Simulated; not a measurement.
# Run report: GaNH₂, geometry relaxation

GaNH₂, computed with PBE0/def2-SVP, RKS.

Figures and captions count atoms from 1; the log counts them from 0 in places.

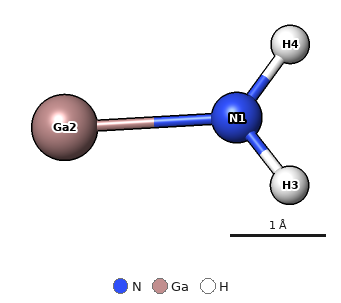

The input geometry (ball-and-stick view, seen at a tilt; atoms are numbered from 1 in the order of the input). Sticks mark near contacts. Bond lengths as drawn: Ga–N 1.83 Å and H–N 1.01 Å.

Input:
```yaml
crystal:
  periodic: [false, false, false]
  atoms:
    - {symbol: N, position_ang: [-0.211900, -0.684000, 0.064700]}
    - {symbol: Ga, position_ang: [0.815500, 0.782900, 0.417000]}
    - {symbol: H, position_ang: [-0.946800, -0.701300, -0.625100]}
    - {symbol: H, position_ang: [-0.115200, -1.569300, 0.532000]}
basis:
  gaussian: {orbitals: def2-SVP}
hamiltonian: {xc: {name: PBE0}}
relax: {}
```

Command:
```bash
dft run job.yaml --threads 1 --pin off --max-ram 3480MiB --events-out events.jsonl --progress --plain --runs-dir runs
```

Log:
```
The last accepted step is kept in runs//last_step.txt (removed where the run ends without a failure and the disk answers)
Functional definition: PBE0
  name "PBE0"
  parameter a = 0.25
  parameter kappa = 0.804
  parameter beta = 0.06672455060314922
  exchange = (1 - a)*pbe_x(kappa = kappa, mu = beta*pi^2/3) + a*exact_x
  correlation = pbe_c(beta = beta)
602 factors; integrals over basis functions are off by at most 5.3e-4 eV
mean field evaluation 1: about -53877.4343 eV, gradient 5.7e1 eV
mean field evaluation 2: about -53848.3508 eV, gradient 1.1e2 eV
mean field evaluation 4: about -53884.2247 eV, gradient 1.8e0 eV
mean field evaluation 8: about -53884.2403 eV, gradient 2.0e-1 eV
mean field evaluation 16: about -53884.2403 eV, gradient 5.1e-5 eV
mean field -53884.24031627 eV, -1980.2093075731 hartree, gradient 5.1e-5 eV, S^2 0.000000; 0 other end points of the search recorded, 0 dependent functions left out
the calculation of the forces begins
reference -53884.24033851 eV, -1980.2093083902 hartree; 20, 20 occupied and 36, 36 virtual orbitals, 602 factors
relax step   1: F+E_penalty+E_count = -53884.24031627 eV  Δ(F+E_penalty+E_count) = +0.000e0 eV  max|allowed force component| = 6.963e-1 eV/Å  Δτ_max = 0.0000 Å  (27 SCF iters, accepted)
these checks for a lower state are left out or cut short: starts, cluster_reference, orbital_swaps, neighbouring_geometries, increment
602 factors; integrals over basis functions are off by at most 5.6e-4 eV
mean field -53884.26159632 eV, -1980.2100896004 hartree, gradient 4.4e-5 eV, S^2 0.000000; 0 other end points of the search recorded, 0 dependent functions left out
the calculation of the forces begins
reference -53884.26161861 eV, -1980.2100904196 hartree; 20, 20 occupied and 36, 36 virtual orbitals, 602 factors
relax step   2: F+E_penalty+E_count = -53884.26159632 eV  Δ(F+E_penalty+E_count) = -2.128e-2 eV  max|allowed force component| = 3.050e-1 eV/Å  Δτ_max = 0.0224 Å  (25 SCF iters, accepted)
these checks for a lower state are left out or cut short: starts, cluster_reference, orbital_swaps, neighbouring_geometries, increment
602 factors; integrals over basis functions are off by at most 5.8e-4 eV
mean field -53884.26732181 eV, -1980.2103000082 hartree, gradient 4.2e-5 eV, S^2 0.000000; 0 other end points of the search recorded, 0 dependent functions left out
the calculation of the forces begins
reference -53884.26734414 eV, -1980.2103008288 hartree; 20, 20 occupied and 36, 36 virtual orbitals, 602 factors
relax step   3: F+E_penalty+E_count = -53884.26732181 eV  Δ(F+E_penalty+E_count) = -5.725e-3 eV  max|allowed force component| = 4.428e-2 eV/Å  Δτ_max = 0.0203 Å  (25 SCF iters, accepted)
these checks for a lower state are left out or cut short: starts, cluster_reference, orbital_swaps, neighbouring_geometries, increment
602 factors; integrals over basis functions are off by at most 5.8e-4 eV
mean field evaluation 32: about -53884.2672 eV, gradient 1.1e-5 eV
mean field -53884.26723674 eV, -1980.2102968822 hartree, gradient 1.1e-5 eV, S^2 0.000000; 0 other end points of the search recorded, 0 dependent functions left out
the calculation of the forces begins
reference -53884.26725907 eV, -1980.2102977028 hartree; 20, 20 occupied and 36, 36 virtual orbitals, 602 factors
relax step   4: F+E_penalty+E_count = -53884.26723674 eV  Δ(F+E_penalty+E_count) = +8.506e-5 eV  max|allowed force component| = 1.033e-1 eV/Å  Δτ_max = 0.0050 Å  (24 SCF iters, rejected (line search))
these checks for a lower state are left out or cut short: starts, cluster_reference, orbital_swaps, neighbouring_geometries, increment
602 factors; integrals over basis functions are off by at most 5.8e-4 eV
mean field -53884.26742211 eV, -1980.2103036942 hartree, gradient 7.3e-5 eV, S^2 0.000000; 0 other end points of the search recorded, 0 dependent functions left out
the calculation of the forces begins
reference -53884.26744444 eV, -1980.2103045148 hartree; 20, 20 occupied and 36, 36 virtual orbitals, 602 factors
relax step   5: F+E_penalty+E_count = -53884.26742211 eV  Δ(F+E_penalty+E_count) = -1.003e-4 eV  max|allowed force component| = 4.572e-3 eV/Å  Δτ_max = 0.0024 Å  (20 SCF iters, accepted)
```

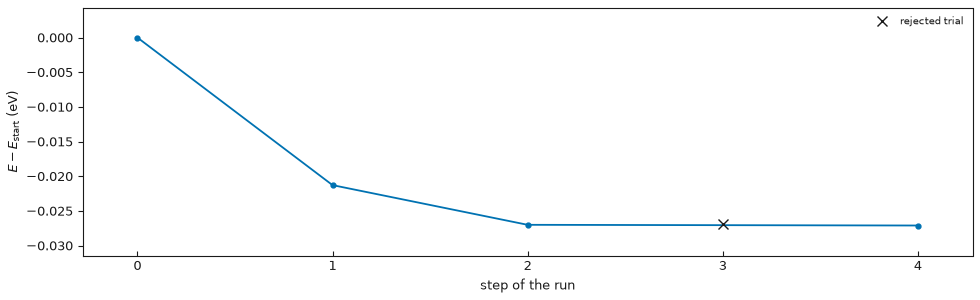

Progress of the relaxation, step by step (the first geometry is step 0 here and step 1 in the log).

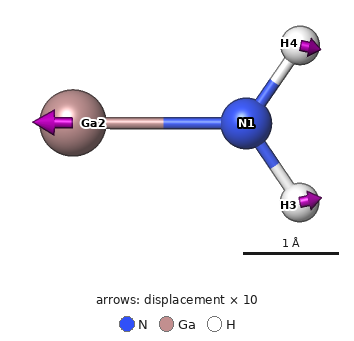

The starting structure with the displacements as pink arrows, magnified 10 times (ball-and-stick view, seen on its broad side). The two geometries are laid on each other by the best rigid fit. Over 4 geometry steps the energy falls by 0.027 eV. The largest force component goes from 0.7 to 0.0046 eV/Å. The line search rejected the trial step at point 3 (counted from 0) and went back. Ga2 moves most after the best rigid fit: 0.044 Å. Largest moves by element: Ga 0.044 Å, H 0.025 Å, N 0.004 Å. Among the contacts that change: N1–Ga2 1.825 → 1.865 Å, N1–H3 1.008 → 1.018 Å. Among the angles that change: H3–N1–H4 111.9° → 109.1°. (Atoms are counted from 1 in the order of the input.)

```
602 factors; integrals over basis functions are off by at most 5.8e-4 eV
mean field -53884.26742211 eV, -1980.2103036942 hartree, gradient 7.3e-5 eV, S^2 0.000000; 1 other end points of the search recorded, 0 dependent functions left out
the calculation of the forces begins
reference -53884.26744444 eV, -1980.2103045148 hartree; 20, 20 occupied and 36, 36 virtual orbitals, 602 factors
Total energy: -53884.26744444 eV, -1980.2103045148 hartree
Atom 0 at    -0.210706    -0.680499     0.064350 Å, force     0.002053     0.004572     0.000001 eV/Å
Atom 1 at     0.840436     0.817474     0.425987 Å, force     0.001232     0.000227     0.001074 eV/Å
Atom 2 at    -0.957685    -0.723502    -0.626007 Å, force    -0.001813    -0.004115     0.000028 eV/Å
Atom 3 at    -0.130445    -1.585173     0.524271 Å, force    -0.001471    -0.000684    -0.001103 eV/Å
Dipole moment:    -0.167305    -0.238319    -0.057609 e Å
```

Trajectory as extended XYZ (Å, eV, eV/Å), 5 frames, from step=1 to step=5:
```
4
Properties=species:S:1:pos:R:3:forces:R:3 step=1 energy=-53884.24032
N    -0.2119   -0.6840    0.0647   -0.0522   0.0392  -0.0662
Ga    0.8155    0.7829    0.4170    0.4901   0.6963   0.1695
H    -0.9468   -0.7013   -0.6251   -0.3486  -0.1921  -0.2492
H    -0.1152   -1.5693    0.5320   -0.0893  -0.5434   0.1458
4
Properties=species:S:1:pos:R:3:forces:R:3 step=2 energy=-53884.26160
N    -0.2117   -0.6831    0.0645   -0.0378  -0.0260  -0.0248
Ga    0.8281    0.8009    0.4213    0.2162   0.3050   0.0757
H    -0.9537   -0.7098   -0.6280   -0.0992  -0.1233  -0.0418
H    -0.1211   -1.5797    0.5309   -0.0792  -0.1557  -0.0091
4
Properties=species:S:1:pos:R:3:forces:R:3 step=3 energy=-53884.26732
N    -0.2113   -0.6819    0.0644    0.0260   0.0443   0.0059
Ga    0.8397    0.8171    0.4255   -0.0039  -0.0081  -0.0002
H    -0.9576   -0.7212   -0.6269   -0.0036  -0.0273   0.0082
H    -0.1292   -1.5856    0.5256   -0.0186  -0.0088  -0.0139
4
Properties=species:S:1:pos:R:3:forces:R:3 step=4 energy=-53884.26724 accepted=F
N    -0.2095   -0.6782    0.0645   -0.0728  -0.1033  -0.0253
Ga    0.8408    0.8173    0.4264    0.0256   0.0362   0.0090
H    -0.9580   -0.7259   -0.6253    0.0302   0.0264   0.0174
H    -0.1317   -1.5849    0.5230    0.0171   0.0407  -0.0011
4
Properties=species:S:1:pos:R:3:forces:R:3 step=5 energy=-53884.26742
N    -0.2107   -0.6805    0.0644    0.0021   0.0046   0.0000
Ga    0.8404    0.8175    0.4260    0.0012   0.0002   0.0011
H    -0.9577   -0.7235   -0.6260   -0.0018  -0.0041   0.0000
H    -0.1304   -1.5852    0.5243   -0.0015  -0.0007  -0.0011
```

Summary:

| quantity | value |
| --- | --- |
| outcome | converged |
| total energy | −1980.210305 hartree |
| basis functions | 56 |
| largest force | 0.005 eV/Å |
| SCF solution under orbital rotations | stable |
| dipole moment | 1.43 D |
| hardware | 1 thread of Arm Neoverse V1, 24 GiB of memory available, shared host |
| wall time | 8.7 s |
| peak memory | 0.11 GiB |
